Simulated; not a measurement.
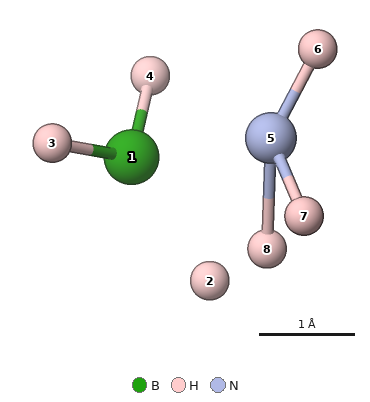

The starting structure (ball-and-stick view, seen at a tilt; atoms are numbered from 1 in the order of the input). Bond lengths as drawn: B–H 1.19 Å and H–N 1.06 to 1.30 Å.

**Run report: BNH6, geometry relaxation**

The run: geometry relaxation of BNH6. Method and program: RKS PBE0/def2-SVP.

The input holds or restrains some coordinates. It belongs to a series of runs on one base structure; here: pulled along the bonds that form and break, towards end B. Figures and captions count atoms from 1; the log counts them from 0 in places.

**The program's output**
```
The last accepted step is kept in [file] (removed where the run ends without a failure and the disk answers)
Engine: dft, aarch64-unknown-linux-gnu
Functional definition: PBE0
  parameter a = 0.25
  parameter kappa = 0.804
  parameter beta = 0.06672455060314922
  exchange = (1 - a)*pbe_x(kappa = kappa, mu = beta*pi^2/3) + a*exact_x
  correlation = pbe_c(beta = beta)
660 factors; integrals over basis functions are off by at most 3.9e-4 eV
mean field evaluation 1: about -2250.7185 eV, gradient 4.5e1 eV
mean field evaluation 2: about -2242.0298 eV, gradient 7.3e1 eV
mean field evaluation 4: about -2254.9508 eV, gradient 2.6e0 eV
mean field evaluation 8: about -2254.9753 eV, gradient 1.8e-2 eV
mean field -2254.97534846 eV, -82.8688155789 hartree, gradient 2.0e-5 eV, S^2 0.000000; 0 other end points of the search recorded, 0 dependent functions left out
the calculation of the forces begins
reference -2254.97537177 eV, -82.8688164354 hartree; 9, 9 occupied and 49, 49 virtual orbitals, 660 factors
relax step   1: F+E_penalty+E_count = -2254.97534846 eV  Δ(F+E_penalty+E_count) = +0.000e0 eV  max|allowed force component| = 4.478e0 eV/Å  E_restraint = 26.79627761 eV  max|allowed force component, restraints' pulls added| = 2.565e1 eV/Å  Δτ_max = 0.0000 Å  (23 SCF iters, accepted)
  distance B 0 - N 4 = 1.8500 Å
  distance H 7 - H 1 = 0.8981 Å
  distance B 0 - H 1 = 1.5400 Å
  distance H 7 - N 4 = 1.3023 Å
these checks for a lower state are left out or cut short: starts, cluster_reference, orbital_swaps, neighbouring_geometries, increment
660 factors; integrals over basis functions are off by at most 8.7e-4 eV
mean field evaluation 16: about -2255.5483 eV, gradient 2.0e0 eV
mean field -2255.57480756 eV, -82.8908452945 hartree, gradient 7.5e-6 eV, S^2 0.000000; 0 other end points of the search recorded, 0 dependent functions left out
[... from here on the field's lines of each further geometry are left out, up to the last ...]
relax step   2: F+E_penalty+E_count = -2255.57480756 eV  Δ(F+E_penalty+E_count) = -5.995e-1 eV  max|allowed force component| = 6.392e0 eV/Å  E_restraint = 11.59147949 eV  max|allowed force component, restraints' pulls added| = 1.660e1 eV/Å  Δτ_max = 0.1936 Å  (32 SCF iters, accepted)
relax step   3: F+E_penalty+E_count = -2256.80245523 eV  Δ(F+E_penalty+E_count) = -1.228e0 eV  max|allowed force component| = 5.779e0 eV/Å  E_restraint = 3.11808618 eV  max|allowed force component, restraints' pulls added| = 9.537e0 eV/Å  Δτ_max = 0.1950 Å  (27 SCF iters, accepted)
relax step   4: F+E_penalty+E_count = -2258.06410364 eV  Δ(F+E_penalty+E_count) = -1.262e0 eV  max|allowed force component| = 3.416e0 eV/Å  E_restraint = 0.19166899 eV  max|allowed force component, restraints' pulls added| = 2.750e0 eV/Å  Δτ_max = 0.1948 Å  (25 SCF iters, accepted)
relax step   5: F+E_penalty+E_count = -2258.54553946 eV  Δ(F+E_penalty+E_count) = -4.814e-1 eV  max|allowed force component| = 3.333e0 eV/Å  E_restraint = 0.12643550 eV  max|allowed force component, restraints' pulls added| = 2.138e0 eV/Å  Δτ_max = 0.1944 Å  (26 SCF iters, accepted)
relax step   6: F+E_penalty+E_count = -2258.91978601 eV  Δ(F+E_penalty+E_count) = -3.742e-1 eV  max|allowed force component| = 2.004e0 eV/Å  E_restraint = 0.16452938 eV  max|allowed force component, restraints' pulls added| = 1.135e0 eV/Å  Δτ_max = 0.1928 Å  (25 SCF iters, accepted)
relax step   7: F+E_penalty+E_count = -2259.05601828 eV  Δ(F+E_penalty+E_count) = -1.362e-1 eV  max|allowed force component| = 2.391e0 eV/Å  E_restraint = 0.19316551 eV  max|allowed force component, restraints' pulls added| = 7.690e-1 eV/Å  Δτ_max = 0.1997 Å  (24 SCF iters, accepted)
relax step   8: F+E_penalty+E_count = -2259.07311483 eV  Δ(F+E_penalty+E_count) = -1.710e-2 eV  max|allowed force component| = 2.556e0 eV/Å  E_restraint = 0.15779067 eV  max|allowed force component, restraints' pulls added| = 3.593e-1 eV/Å  Δτ_max = 0.1797 Å  (25 SCF iters, accepted)
relax step   9: F+E_penalty+E_count = -2259.09622464 eV  Δ(F+E_penalty+E_count) = -2.311e-2 eV  max|allowed force component| = 2.559e0 eV/Å  E_restraint = 0.16125076 eV  max|allowed force component, restraints' pulls added| = 8.334e-1 eV/Å  Δτ_max = 0.1938 Å  (23 SCF iters, accepted)
relax step  10: F+E_penalty+E_count = -2259.09395987 eV  Δ(F+E_penalty+E_count) = +2.265e-3 eV  max|allowed force component| = 2.047e0 eV/Å  E_restraint = 0.18790835 eV  max|allowed force component, restraints' pulls added| = 7.994e-1 eV/Å  Δτ_max = 0.1401 Å  (22 SCF iters, rejected (line search))
relax step  11: F+E_penalty+E_count = -2259.12355189 eV  Δ(F+E_penalty+E_count) = -2.733e-2 eV  max|allowed force component| = 2.474e0 eV/Å  E_restraint = 0.16863412 eV  max|allowed force component, restraints' pulls added| = 1.724e-1 eV/Å  Δτ_max = 0.0700 Å  (21 SCF iters, accepted)
relax step  12: F+E_penalty+E_count = -2259.13481868 eV  Δ(F+E_penalty+E_count) = -1.127e-2 eV  max|allowed force component| = 2.460e0 eV/Å  E_restraint = 0.17888129 eV  max|allowed force component, restraints' pulls added| = 4.140e-1 eV/Å  Δτ_max = 0.0697 Å  (21 SCF iters, accepted)
the calculation of the forces begins
reference -2259.12486225 eV, -83.0213073977 hartree; 9, 9 occupied and 49, 49 virtual orbitals, 660 factors
relax step  13: F+E_penalty+E_count = -2259.12484012 eV  Δ(F+E_penalty+E_count) = +9.979e-3 eV  max|allowed force component| = 2.521e0 eV/Å  E_restraint = 0.16706815 eV  max|allowed force component, restraints' pulls added| = 3.557e-2 eV/Å  Δτ_max = 0.0187 Å  (22 SCF iters, accepted)
  distance B 0 - N 4 = 1.4644 Å
  distance H 7 - H 1 = 0.7196 Å
  distance B 0 - H 1 = 2.3984 Å
  distance H 7 - N 4 = 2.2736 Å
660 factors; integrals over basis functions are off by at most 3.8e-4 eV
mean field evaluation 96: about -2259.1217 eV, gradient 1.4e0 eV
```

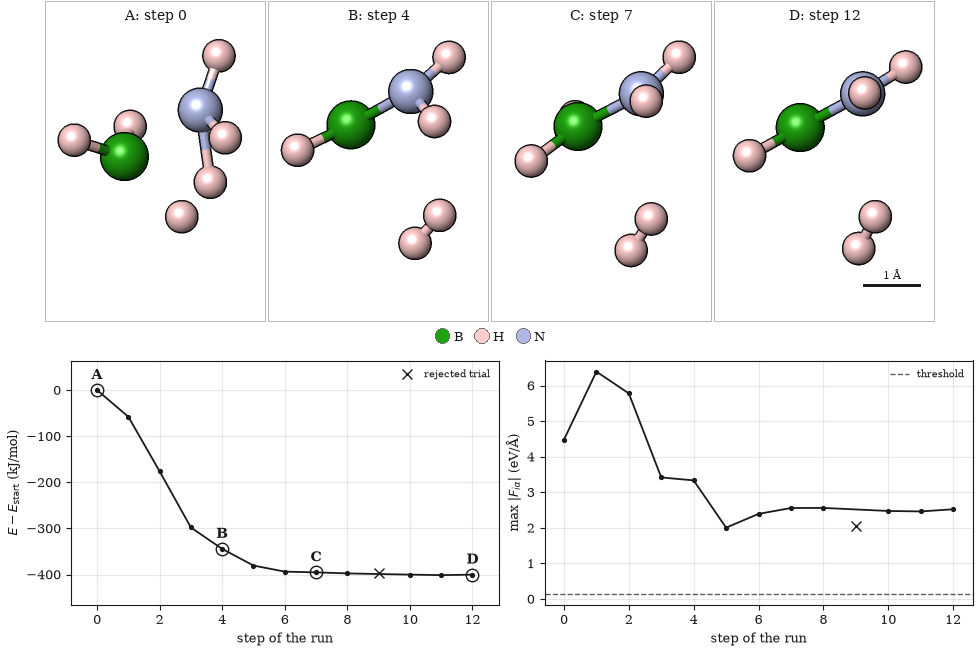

Frames of the restrained relaxation (ball-and-stick view, seen at a tilt) above the curves, on which the letters mark them (the first geometry is step 0 here and step 1 in the log).

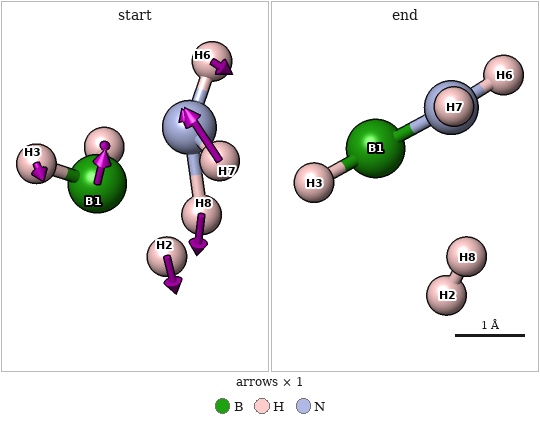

Before (left) and after (right) the restrained relaxation, at one scale (ball-and-stick view, seen at a tilt). The pink arrows give the displacements, at true length. H7 moves most after the best rigid fit: 0.98 Å. By element the largest moves are H 0.98 Å, B 0.59 Å, N 0.32 Å. Distances before and after: N5–H8 1.302 → 2.274 Å, B1–N5 1.850 → 1.464 Å, H2–H8 0.898 → 0.720 Å, N5–H6 1.060 → 1.011 Å. Among the angles that change: H6–N5–H7 120.0° → 114.4°, H3–B1–H4 120.0° → 122.9°. Over 12 geometry steps the energy falls by 400.4 kJ/mol. The largest force component goes from 4.5 to 2.5 eV/Å. The line search rejected the trial step at point 9 (counted from 0) and went back. (Atoms are counted from 1 in the order of the input.)

```
mean field -2259.12484012 eV, -83.0213065844 hartree, gradient 3.8e-5 eV, S^2 0.000000; 1 other end points of the search recorded, 0 dependent functions left out
the calculation of the forces begins
reference -2259.12486225 eV, -83.0213073977 hartree; 9, 9 occupied and 49, 49 virtual orbitals, 660 factors
Total energy: -2259.12486225 eV, -83.0213073977 hartree
Atom 0 at     0.101322    -0.525645    -0.195012 Å, force     0.094651    -2.521010     0.614812 eV/Å
Atom 1 at    -0.236618     0.411219     1.986869 Å, force    -0.201237     1.833455     0.554179 eV/Å
Atom 2 at     1.141373     0.080590    -0.277254 Å, force     0.013968     0.010015    -0.002713 eV/Å
Atom 3 at    -0.957715    -0.060431    -0.538370 Å, force    -0.015091     0.008104    -0.005715 eV/Å
Atom 4 at     0.134741    -1.908745     0.284949 Å, force    -0.000395     2.099510    -1.125418 eV/Å
Atom 5 at    -0.690906    -2.490232     0.336159 Å, force     0.011812     0.004873     0.002190 eV/Å
Atom 6 at     0.992389    -2.377319     0.544522 Å, force    -0.013812     0.004573    -0.000075 eV/Å
Atom 7 at    -0.168787    -0.293037     1.855537 Å, force     0.110104    -1.439520    -0.037260 eV/Å
Dipole moment:     0.007613    -0.365197     0.136270 e Å
```

**Trajectory as extended XYZ (Å, eV, eV/Å), 13 frames, from step=1 to step=13**
```
8
Properties=species:S:1:pos:R:3:forces:R:3 step=1 energy=-2254.97535
B     0.0000    0.0000    0.0000    1.1595  -4.4785   2.2689
H     0.0000    0.0000    1.5400    0.1397   3.5573  -0.8259
H     1.0305    0.0000   -0.5950    0.5304   1.3195   0.1349
H    -1.0305    0.0000   -0.5950   -0.7375   0.7941   0.5838
N     0.0773   -1.7539    0.5833    0.1649  -0.3842   0.1335
H    -0.4410   -2.5119    0.0539    0.7348   0.8907   1.6858
H     0.6400   -2.0009    1.4471    0.3487  -1.3079  -2.2091
H     0.0395   -0.8969    1.5631   -2.3405  -0.3909  -1.7719
8
Properties=species:S:1:pos:R:3:forces:R:3 step=2 energy=-2255.57481
B     0.0136   -0.1325   -0.1159    0.2226  -6.3917   1.5006
H     0.0028    0.0263    1.7318    0.1715   2.3465   0.4911
H     1.0542    0.0172   -0.6097    1.0987   1.6248   0.1429
H    -1.0502    0.0090   -0.5995   -0.7649   0.9753   0.3485
N     0.1073   -1.7918    0.4632    1.0636   1.6082   0.8539
H    -0.4480   -2.5286    0.0525   -0.0357  -0.2240   0.2539
H     0.6333   -2.0132    1.3943   -0.9669  -0.2725  -3.0093
H     0.0028   -0.7501    1.6807   -0.7888   0.3333  -0.5816
8
Properties=species:S:1:pos:R:3:forces:R:3 step=3 energy=-2256.80246
B     0.0158   -0.2971   -0.2203    0.3384  -5.7787   0.8039
H     0.0014    0.0666    1.8720    0.0920   3.6443   0.9643
H     1.0723    0.0424   -0.6052    0.6334   1.3718   0.4316
H    -1.0624    0.0245   -0.5951   -0.3979   0.4706  -0.0583
N     0.1490   -1.8252    0.3465    1.7978   3.0265   1.4922
H    -0.4577   -2.5424    0.0408   -1.0854  -0.7839   0.0064
H     0.6073   -2.0067    1.3451   -1.0619   0.0266  -3.6723
H    -0.0098   -0.6257    1.8135   -0.3164  -1.9771   0.0322
8
Properties=species:S:1:pos:R:3:forces:R:3 step=4 energy=-2258.06410
B     0.0355   -0.4710   -0.3058    0.3937  -2.1039   0.4724
H    -0.0018    0.1503    1.9773    0.1246   3.4162   0.4780
H     1.0867    0.0839   -0.5706   -0.2772   0.4892   0.5196
H    -1.0680    0.0184   -0.6027    0.5943  -0.5477  -0.1653
N     0.2093   -1.8476    0.2606   -0.9002   0.6221  -0.3709
H    -0.5062   -2.5597    0.0497    0.1456   0.7147   0.5142
H     0.5901   -2.0005    1.2197    0.1846   0.0060  -1.7112
H    -0.0298   -0.5375    1.9692   -0.2653  -2.5967   0.2634
8
Properties=species:S:1:pos:R:3:forces:R:3 step=5 energy=-2258.54554
B     0.0353   -0.4980   -0.3066    2.2241  -3.3331   1.1983
H    -0.0053    0.2171    2.0006    0.1658   2.3230   0.3266
H     1.0291    0.1344   -0.4728    0.4077   0.4558   0.4454
H    -0.9563   -0.0789   -0.6412   -2.1381   0.5530  -0.9840
N     0.1801   -1.8773    0.2126   -0.6076   1.8170  -0.7616
H    -0.6012   -2.5148    0.1239   -0.2271   0.1110   0.2704
H     0.6998   -2.0579    1.0698    0.4413  -0.1466  -0.7385
H    -0.0659   -0.4883    2.0112   -0.2662  -1.7801   0.2433
8
Properties=species:S:1:pos:R:3:forces:R:3 step=6 energy=-2258.91979
B     0.0609   -0.5170   -0.2837   -0.0793  -1.9862   0.1441
H    -0.0104    0.2537    2.0009    0.1400   1.8779   0.4045
H     1.0637    0.1813   -0.3434   -0.2781  -0.1962   0.2870
H    -1.0175   -0.0953   -0.7371    0.6274  -0.3949   0.1548
N     0.1534   -1.8993    0.2119   -0.1146   2.0041  -0.3873
H    -0.6773   -2.4870    0.2189    0.1954   0.1484   0.1405
H     0.8278   -2.1402    0.9514   -0.2416  -0.0583  -0.9091
H    -0.0848   -0.4596    1.9785   -0.2492  -1.3949   0.1655
8
Properties=species:S:1:pos:R:3:forces:R:3 step=7 energy=-2259.05602
B     0.0579   -0.5071   -0.2762    0.3637  -2.3912   0.7105
H    -0.0874    0.3122    1.9794   -0.1600   1.9432   0.4742
H     1.0832    0.1455   -0.1853   -0.3591   0.0385  -0.2459
H    -1.0124   -0.1757   -0.7360    0.1990   0.2575  -0.0635
N     0.1244   -1.8753    0.2113    0.0247   1.6443  -0.5864
H    -0.7096   -2.4452    0.2841    0.0761  -0.0410  -0.0682
H     0.8974   -2.2169    0.7806   -0.1581   0.0320  -0.3726
H    -0.0378   -0.4012    1.9394    0.0137  -1.4832   0.1519
8
Properties=species:S:1:pos:R:3:forces:R:3 step=8 energy=-2259.07312
B     0.0484   -0.5282   -0.2157    0.0535  -2.5565   0.7617
H    -0.0681    0.4143    1.9913   -0.0400   1.9071   0.5305
H     1.0614    0.1270   -0.1655   -0.0292  -0.0194  -0.0742
H    -0.9884   -0.1179   -0.6757   -0.0051   0.0410  -0.0716
N     0.0815   -1.9026    0.2961   -0.2447   1.9774  -1.3381
H    -0.6709   -2.5797    0.1714    0.2477   0.3593   0.1511
H     0.9247   -2.2796    0.6993    0.1263  -0.2072  -0.0096
H    -0.0728   -0.2969    1.8962   -0.1084  -1.5016   0.0503
8
Properties=species:S:1:pos:R:3:forces:R:3 step=9 energy=-2259.09622
B     0.0851   -0.5159   -0.2061    0.1338  -2.5594   0.4324
H    -0.1516    0.3870    2.0066    0.0089   1.9480   0.5670
H     1.1238    0.1053   -0.2507   -0.1006  -0.0071  -0.0085
H    -0.9685   -0.0937   -0.6379    0.1205   0.0260   0.1843
N     0.1311   -1.8964    0.2824   -0.8237   1.6805  -1.0924
H    -0.7112   -2.4910    0.3390    0.8334   0.4838  -0.0814
H     0.9910   -2.3393    0.5767   -0.0556  -0.0453   0.0497
H    -0.1840   -0.3196    1.8874   -0.1168  -1.5266  -0.0512
8
Properties=species:S:1:pos:R:3:forces:R:3 step=10 energy=-2259.09396 accepted=F
B     0.1135   -0.5444   -0.2528   -0.0833  -2.0472   1.5214
H    -0.2131    0.4154    1.9244   -0.0906   1.7823   0.3539
H     1.1382    0.0972   -0.2534    0.0326  -0.1159  -0.2868
H    -0.9626   -0.0532   -0.5039    0.0667  -0.0933  -0.3043
N     0.1341   -1.8928    0.3048    0.1111   1.5536  -1.4354
H    -0.6813   -2.4928    0.3301   -0.0293   0.1162  -0.0152
H     0.9867   -2.3880    0.5392   -0.0055   0.1435  -0.0216
H    -0.1997   -0.3050    1.9090   -0.0017  -1.3392   0.1880
8
Properties=species:S:1:pos:R:3:forces:R:3 step=11 energy=-2259.12355
B     0.0918   -0.5239   -0.2039    0.1076  -2.4736   0.5723
H    -0.1868    0.4004    1.9935   -0.0826   1.8732   0.5503
H     1.1305    0.0902   -0.2744   -0.0352   0.0005   0.0223
H    -0.9670   -0.0696   -0.5721    0.0422  -0.0158   0.0207
N     0.1303   -1.9040    0.2815   -0.1800   1.9939  -1.1183
H    -0.6919   -2.4989    0.3125    0.1724   0.1182   0.0215
H     0.9841   -2.3498    0.5886   -0.0095  -0.0309  -0.0328
H    -0.1752   -0.3080    1.8716   -0.0150  -1.4655  -0.0361
8
Properties=species:S:1:pos:R:3:forces:R:3 step=12 energy=-2259.13482
B     0.1030   -0.5284   -0.1915    0.0503  -2.4604   0.6097
H    -0.2531    0.4200    1.9851   -0.2298   1.6030   0.5099
H     1.1428    0.0805   -0.2719    0.0026  -0.0192  -0.0109
H    -0.9570   -0.0579   -0.5309    0.0190  -0.0145   0.0001
N     0.1336   -1.9120    0.2862    0.1432   2.0621  -1.0999
H    -0.6913   -2.4935    0.3358   -0.0213  -0.0088  -0.0004
H     0.9943   -2.3865    0.5333   -0.1029   0.0565  -0.0142
H    -0.1565   -0.2857    1.8513    0.1389  -1.2187   0.0057
8
Properties=species:S:1:pos:R:3:forces:R:3 step=13 energy=-2259.12484
B     0.1013   -0.5256   -0.1950    0.0947  -2.5210   0.6148
H    -0.2366    0.4112    1.9869   -0.2012   1.8335   0.5542
H     1.1414    0.0806   -0.2773    0.0140   0.0100  -0.0027
H    -0.9577   -0.0604   -0.5384   -0.0151   0.0081  -0.0057
N     0.1347   -1.9087    0.2849   -0.0004   2.0995  -1.1254
H    -0.6909   -2.4902    0.3362    0.0118   0.0049   0.0022
H     0.9924   -2.3773    0.5445   -0.0138   0.0046  -0.0001
H    -0.1688   -0.2930    1.8555    0.1101  -1.4395  -0.0373
```

The run was set up as follows.

**Input file**
```yaml
crystal:
  periodic: [false, false, false]
  atoms:
    - { symbol: B, position_ang: [0.0, 0.0, 0.0] }
    - { symbol: H, position_ang: [0.0, 0.0, 1.54] }
    - { symbol: H, position_ang: [1.0305, 0.0, -0.595] }
    - { symbol: H, position_ang: [-1.0305, 0.0, -0.595] }
    - { symbol: "N", position_ang: [0.0773, -1.7539, 0.5833] }
    - { symbol: H, position_ang: [-0.441, -2.5119, 0.0539] }
    - { symbol: H, position_ang: [0.64, -2.0009, 1.4471] }
    - { symbol: H, position_ang: [0.0395, -0.8969, 1.5631] }
basis:
  gaussian: { orbitals: def2-SVP }
hamiltonian:
  xc: pbe0
relax:
  f_tol: 0.15
  max_steps: 25
  restrain:
    - { distance: [0, 4], at: 1.55, k: 30.0 }
    - { distance: [7, 1], at: 0.66, k: 30.0 }
    - { distance: [0, 1], at: 2.39, k: 30.0 }
    - { distance: [7, 4], at: 2.26, k: 30.0 }
```

Launched with:
```bash
dft run input.yaml --threads 1 --pin off --max-ram 2048MiB --backend cpu --events-out ev --progress --plain --runs-dir out
```

**Key numbers**

| quantity | value |
| --- | --- |
| outcome | converged under the restraints of the input |
| total energy | −2259.1249 eV |
| mean-field energy | −2259.1249 eV |
| largest force (length of the vector) at the end, held atoms and coordinates included | 2.597 eV/Å |
| hardware | 1 thread of Arm Neoverse V1, 24 GiB of memory available, shared host |
| wall time | 19 s |
| peak memory | 0.078 GiB |
